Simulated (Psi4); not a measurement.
# Geometry relaxation of SiH3 (part 1 of 3)

SiH3, multiplicity 2, computed with CAM-B3LYP/def2-SVP, UKS (Psi4 1.11).

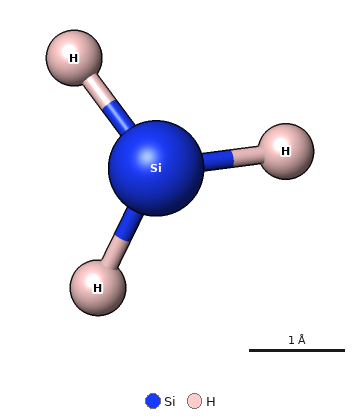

Fig. 1: The structure as given in the input (ball-and-stick view, seen on its broad side). Bond lengths as drawn: H–Si 1.48 Å.

The input (job.inp):
```
memory 1600 MB

molecule system {
  0 2
  Si
  H 1 r2
  H 1 r3 2 a3
  H 1 r4 3 a4 2 d4

  r2 = 1.483371
  r3 = 1.483186
  a3 = 110.46922
  r4 = 1.481202
  a4 = 111.04408
  d4 = -123.80896
  symmetry c1
}

set {
  reference    uks
  geom_maxiter 50
}

result, w = optimize("cam-b3lyp/def2-SVP", return_wfn=True)
```

Run on 1 thread of AMD EPYC (Zen 5), 32 GiB of memory available, shared host.

Run as:
```bash
psi4 job.inp job.out -n 1
```

The program's output:
```
Psi4 1.11 release

gradient() will perform analytic gradient computation.

   => Loading Basis Set <=

    Name: DEF2-SVP
    Role: ORBITAL
    Keyword: BASIS

         ---------------------------------------------------------
                                   SCF
                              UKS Reference
                        1 Threads,   1525 MiB Core
         ---------------------------------------------------------

  ==> Geometry <==

    Molecular point group: c1
    Full point group: C1

    Geometry (in Angstrom), charge = 0, multiplicity = 2:

       Center              X                  Y                   Z               Mass
    ------------   -----------------  -----------------  -----------------  -----------------
         SI          -0.037342455971    -0.020229252260    -0.013981055804    27.976926534650
         H           -0.037342455971    -0.020229252260     1.469389944196     1.007825032230
         H           -0.037342455971     1.369308665219    -0.532657338743     1.007825032230
         H            1.111300508796    -0.787521318818    -0.548622607588     1.007825032230

  Running in c1 symmetry.

  Rotational constants: A =      4.72749  B =      4.69397  C =      2.80474 [cm^-1]
  Rotational constants: A = 141726.52977  B = 140721.56860  C =  84083.87671 [MHz]
  Nuclear repulsion =   15.641080174379354

  Charge       = 0
  Multiplicity = 2
  Electrons    = 17
  Nalpha       = 9
  Nbeta        = 8

  ==> Algorithm <==

  SCF Algorithm Type is DF.
  DIIS enabled.
  MOM disabled.
  Fractional occupation disabled.
  Guess Type is SAD.
  Energy threshold   = 1.00e-08
  Density threshold  = 1.00e-08
  Integral threshold = 1.00e-12

  ==> Primary Basis <==

  Basis Set: DEF2-SVP
    Blend: DEF2-SVP
    Number of shells: 17
    Number of basis functions: 33
    Number of Cartesian functions: 34
    Spherical Harmonics?: true
    Max angular momentum: 2

  ==> DFT Potential <==

   => LibXC <=

    Version 7.1.2

   => Composite Functional: CAM-B3LYP <=

    CAM-B3LYP Hyb-GGA Exchange-Correlation Functional

    Deriv               =              1
    GGA                 =           TRUE
    Meta                =          FALSE

    Exchange Hybrid     =           TRUE
    MP2 Hybrid          =          FALSE

   => Exchange Functionals <=

    0.3500         Becke 88 [omega = 0.3300]
    0.4600   Short-range recipe for B88 functional - erf [omega = 0.3300]

   => Exact (HF) Exchange <=

    0.4600            HF,LR [omega = 0.3300]
    0.1900               HF

   => Correlation Functionals <=

    0.1900   Vosko, Wilk & Nusair (VWN5)
    0.8100   Lee, Yang & Parr

   => LibXC Density Thresholds  <==

    XC_HYB_GGA_XC_CAM_B3LYP:  1.00E-14

   => Molecular Quadrature <=

    Radial Scheme          =       TREUTLER
    Pruning Scheme         =           NONE
    Nuclear Scheme         =       TREUTLER

    Blocking Scheme        =         OCTREE
    BS radius alpha        =              1
    Pruning alpha          =              1
    Radial Points          =             75
    Spherical Points       =            302
    Total Points           =          87321
    Total Blocks           =            698
    Max Points             =            255
    Max Functions          =             33
    Weights Tolerance      =       1.00E-15

   => Loading Basis Set <=

    Name: (DEF2-SVP AUX)
    Role: JKFIT
    Keyword: DF_BASIS_SCF

  ==> Integral Setup <==

  DFHelper Memory: AOs need 0.005 GiB; user supplied 1.038 GiB.
  SCF_SUBTYPE=INCORE selected. In-core MEM_DF algorithm will be used.
  Using in-core AOs.

  ==> MemDFJK: Density-Fitted J/K Matrices <==

    J tasked:                   Yes
    K tasked:                   Yes
    wK tasked:                  Yes
    Omega:                3.300E-01
    Memory [MiB]:              1062
    Algorithm:                 Core
    Schwarz Cutoff:           1E-12
    Mask sparsity (%):       0.0000
    Fitting Condition:        1E-10

   => Auxiliary Basis Set <=

  Basis Set: (DEF2-SVP AUX)
    Blend: DEF2-UNIVERSAL-JKFIT
    Number of shells: 56
    Number of basis functions: 182
    Number of Cartesian functions: 215
    Spherical Harmonics?: true
    Max angular momentum: 4

  Cached 100.0% of DFT collocation blocks in 0.080 [GiB].

  Minimum eigenvalue in the overlap matrix is 2.1044749623E-02.
  Reciprocal condition number of the overlap matrix is 5.4807367120E-03.
    Using symmetric orthogonalization.

  ==> Pre-Iterations <==

  SCF Guess: Superposition of Atomic Densities via on-the-fly atomic UHF (no occupation information).

   -------------------------
    Irrep   Nso     Nmo
   -------------------------
     A         33      33
   -------------------------
    Total      33      33
   -------------------------

  ==> Iterations <==

                           Total Energy        Delta E     RMS |[F,P]|

   @DF-UKS iter SAD:  -290.71167060441155   -2.90712e+02   0.00000e+00
   @DF-UKS iter   1:  -291.12285658351294   -4.11186e-01   3.42463e-03 ADIIS/DIIS
   @DF-UKS iter   2:  -291.13323804898948   -1.03815e-02   1.20141e-03 ADIIS/DIIS
   @DF-UKS iter   3:  -291.13430994488937   -1.07190e-03   1.68665e-04 ADIIS/DIIS
   @DF-UKS iter   4:  -291.13437087540672   -6.09305e-05   3.70506e-05 DIIS
   @DF-UKS iter   5:  -291.13437337736150   -2.50195e-06   9.01073e-06 DIIS
   @DF-UKS iter   6:  -291.13437361544635   -2.38085e-07   2.72964e-06 DIIS
   @DF-UKS iter   7:  -291.13437364087940   -2.54331e-08   6.04794e-07 DIIS
   @DF-UKS iter   8:  -291.13437364179327   -9.13872e-10   1.10224e-07 DIIS
   @DF-UKS iter   9:  -291.13437364182516   -3.18892e-11   2.79359e-08 DIIS
   @DF-UKS iter  10:  -291.13437364182658   -1.42109e-12   4.64042e-09 DIIS
  Energy and wave function converged.

  ==> Post-Iterations <==

   Electrons on quadrature grid:
      Nalpha   =    8.9999990716 ; deviation = -9.284e-07
      Nbeta    =    7.9999997093 ; deviation = -2.907e-07
      Ntotal   =   16.9999987809 ; deviation = -1.219e-06

   @Spin Contamination Metric:   1.431176842E-03
   @S^2 Expected:                7.500000000E-01
   @S^2 Observed:                7.514311768E-01
   @S   Expected:                5.000000000E-01
   @S   Observed:                5.000000000E-01

    Orbital Energies [Eh]
    ---------------------

    Alpha Occupied:

       1A    -66.190376     2A     -5.364463     3A     -3.730384
       4A     -3.724566     5A     -3.724542     6A     -0.618093
       7A     -0.421467     8A     -0.420288     9A     -0.278322

    Alpha Virtual:

      10A      0.094394    11A      0.095667    12A      0.115952
      13A      0.208998    14A      0.356103    15A      0.356708
      16A      0.418733    17A      0.476950    18A      0.477242
      19A      0.571861    20A      0.572946    21A      0.577788
      22A      0.694200    23A      0.957253    24A      0.958079
      25A      1.436370    26A      1.547864    27A      1.549395
      28A      1.681492    29A      1.788794    30A      1.791099
      31A      2.027311    32A      2.247717    33A      2.250300

    Beta Occupied:

       1A    -66.186967     2A     -5.360185     3A     -3.721995
       4A     -3.721975     5A     -3.719931     6A     -0.593292
       7A     -0.414511     8A     -0.413383

    Beta Virtual:

       9A     -0.056879    10A      0.109309    11A      0.110650
      12A      0.126918    13A      0.220472    14A      0.358105
      15A      0.358699    16A      0.456461    17A      0.505158
      18A      0.505604    19A      0.584742    20A      0.585876
      21A      0.598087    22A      0.718213    23A      0.967200
      24A      0.968031    25A      1.439216    26A      1.555736
      27A      1.557354    28A      1.687591    29A      1.794566
      30A      1.796876    31A      2.032664    32A      2.254448
      33A      2.257036

    Final Occupation by Irrep:
              A
    DOCC [     8 ]
    SOCC [     1 ]
    NA   [     9 ]
    NB   [     8 ]

  @DF-UKS Final Energy:  -291.13437364182658

   => Energetics <=

    Nuclear Repulsion Energy =             15.6410801743793542
    One-Electron Energy =                -433.5177420586115886
    Two-Electron Energy =                 143.3100644727935560
    DFT Exchange-Correlation Energy =     -16.5677762303879312
    Empirical Dispersion Energy =           0.0000000000000000
    VV10 Nonlocal Energy =                  0.0000000000000000
    Total Energy =                       -291.1343736418266417

  UHF NO Occupations:
  HONO-2 :    7  A 1.9999542
  HONO-1 :    8  A 1.9993740
  HONO-0 :    9  A 1.0000000
  LUNO+0 :   10  A 0.0006260
  LUNO+1 :   11  A 0.0000458
  LUNO+2 :   12  A 0.0000438
  LUNO+3 :   13  A 0.0000001

Computation Completed

Properties will be evaluated at   0.000000,   0.000000,   0.000000 [a0]

Properties computed using the SCF density matrix

 Multipole Moments:

 ------------------------------------------------------------------------------------
     Multipole            Electronic (a.u.)      Nuclear  (a.u.)        Total (a.u.)
 ------------------------------------------------------------------------------------

 L = 1.  Multiply by 2.5417464519 to convert [e a0] to [Debye]
 Dipole X            :         -0.9933624            0.9709814           -0.0223811
 Dipole Y            :         -0.5431409            0.5260026           -0.0171384
 Dipole Z            :         -0.3747695            0.3635365           -0.0112330
 Magnitude           :                                                    0.0303449

 ------------------------------------------------------------------------------------

	total time  =          1 seconds =       0.02 minutes

         ------------------------------------------------------------
                                   SCF GRAD
         ------------------------------------------------------------

  ==> Geometry <==

    Molecular point group: c1
    Full point group: C1

    Geometry (in Angstrom), charge = 0, multiplicity = 2:

       Center              X                  Y                   Z               Mass
    ------------   -----------------  -----------------  -----------------  -----------------
         SI          -0.037342455971    -0.020229252260    -0.013981055804    27.976926534650
         H           -0.037342455971    -0.020229252260     1.469389944196     1.007825032230
         H           -0.037342455971     1.369308665219    -0.532657338743     1.007825032230
         H            1.111300508796    -0.787521318818    -0.548622607588     1.007825032230

  Nuclear repulsion =   15.641080174379358

  ==> Basis Set <==

  Basis Set: DEF2-SVP
    Blend: DEF2-SVP
    Number of shells: 17
    Number of basis functions: 33
    Number of Cartesian functions: 34
    Spherical Harmonics?: true
    Max angular momentum: 2

  ==> DFJKGrad: Density-Fitted SCF Gradients <==

    Gradient:                    1
    J tasked:                  Yes
    K tasked:                  Yes
    wK tasked:                 Yes
    Omega:               3.300E-01
    Integrals threads:           1
    Memory [MiB]:             1144
    Schwarz Cutoff:          1E-12
    Fitting Condition:       1E-10

   => Auxiliary Basis Set <=

  Basis Set: (DEF2-SVP AUX)
    Blend: DEF2-UNIVERSAL-JKFIT
    Number of shells: 56
    Number of basis functions: 182
    Number of Cartesian functions: 215
    Spherical Harmonics?: true
    Max angular momentum: 4

   => Molecular Quadrature <=

    Radial Scheme          =       TREUTLER
    Pruning Scheme         =           NONE
    Nuclear Scheme         =       TREUTLER

    Blocking Scheme        =         OCTREE
    BS radius alpha        =              1
    Pruning alpha          =              1
    Radial Points          =             75
    Spherical Points       =            302
    Total Points           =          87321
    Total Blocks           =            698
    Max Points             =            255
    Max Functions          =             33
    Weights Tolerance      =       1.00E-15

  -Total Gradient:
     Atom            X                  Y                   Z
    ------   -----------------  -----------------  -----------------
       1        0.001659675509    -0.000282447787    -0.000171622046
       2        0.000191387552     0.000529445117    -0.002197548155
       3        0.000254652538    -0.001961302073     0.001255401831
       4       -0.002103663422     0.001712094349     0.001113134139

	total time  =          1 seconds =       0.02 minutes

    			-----------------------------------------

    			 OPTKING 3.0: for geometry optimizations

    			        with contributions from

    			-----------------------------------------

	                            ===> Fragment 1 <==

	 Z (Atomic Numbers)          Masses                          Geom
	      14.000000            27.976927         -0.07056701 -0.03822775 -0.02642037
	       1.000000             1.007825         -0.07056701 -0.03822775  2.77674457
	       1.000000             1.007825         -0.07056701  2.58761836 -1.00657649
	       1.000000             1.007825          2.10005360 -1.48819961 -1.03674647

	 - Coordinate -           - BOHR/RAD -       - ANG/DEG -
	 R(1,2)           =         2.803165           1.483371
	 R(1,3)           =         2.802815           1.483186
	 R(1,4)           =         2.799066           1.481202
	 B(2,1,3)         =         1.928052         110.469220
	 B(2,1,4)         =         1.940084         111.158620
	 B(3,1,4)         =         1.938085         111.044080
	 O(2,1,3,4)       =        -0.892168         -51.117486
	 O(3,1,2,4)       =         0.893126          51.172352
	 O(4,1,2,3)       =        -0.887475         -50.848598

	        --- Internal Coordinate Step in ANG or DEG, aJ/ANG or AJ/DEG ---
	-------------------------------------------------------------------------------
	           Coordinate      Previous         Force          Change          New
	           ----------      --------        ------          ------        ------
	               R(1,2)       1.48337        0.01810        0.00660       1.48997
	               R(1,3)       1.48319        0.01875        0.00683       1.49002
	               R(1,4)       1.48120        0.02406        0.00872       1.48992
	             B(2,1,3)     110.46922        0.00006        0.42478     110.89400
	             B(2,1,4)     111.15862       -0.00002        0.01110     111.16972
	             B(3,1,4)     111.04408       -0.00001        0.08230     111.12638
	           O(2,1,3,4)     -51.11749        0.00004        0.51107     -50.60641
	           O(3,1,2,4)      51.17235       -0.00004       -0.54552      50.62683
	           O(4,1,2,3)     -50.84860        0.00001        0.35066     -50.49794
	-------------------------------------------------------------------------------

	                                 ==> Convergence Check <==

	Measures of convergence in internal coordinates in au.

	Criteria marked as inactive (o), active & met (*), and active & unmet ( ).

	----------------------------------------------------------------------------------------------~
	   Step    Total Energy     Delta E     Max Force     RMS Force      Max Disp      RMS Disp   ~
	----------------------------------------------------------------------------------------------~
	  Convergence Criteria     1.00e-06 *    3.00e-04 *             o    1.20e-03 *             o~
	----------------------------------------------------------------------------------------------~
	     1    -291.13437364   -2.91e+02      2.92e-03      1.48e-03 o    1.65e-02      9.76e-03 o  ~
	----------------------------------------------------------------------------------------------

Next Geometry in Ang
	Fragment 1 (Ang)

	   Si  -0.0370412541  -0.0179394745  -0.0126262259
	    H  -0.0392993177  -0.0237280247   1.4773274587
	    H  -0.0397506927   1.3761456252  -0.5386184699
	    H   1.1153644054  -0.7931492841  -0.5519538208

    Structure for next step:
    Molecular point group: c1
    Full point group: C1

    Geometry (in Angstrom), charge = 0, multiplicity = 2:

    SI
    H             1          r2
    H             1          r3      2          a3
    H             1          r4      3          a4      2          d4

    a3        =  110.8939985579
    a4        =  111.1263839141
    d4        = -124.1878515426
    r2        =    1.4899666400
    r3        =    1.4900162573
    r4        =    1.4899205710

gradient() will perform analytic gradient computation.

  ==> Geometry <==

    Molecular point group: c1
    Full point group: C1

    Geometry (in Angstrom), charge = 0, multiplicity = 2:
```

The Psi4 run behind this (4 atoms in its input) took 7.5 s (wall time) on one thread of AMD EPYC 9R45 (Zen 5). The machine was shared with other jobs, which can slow a run.
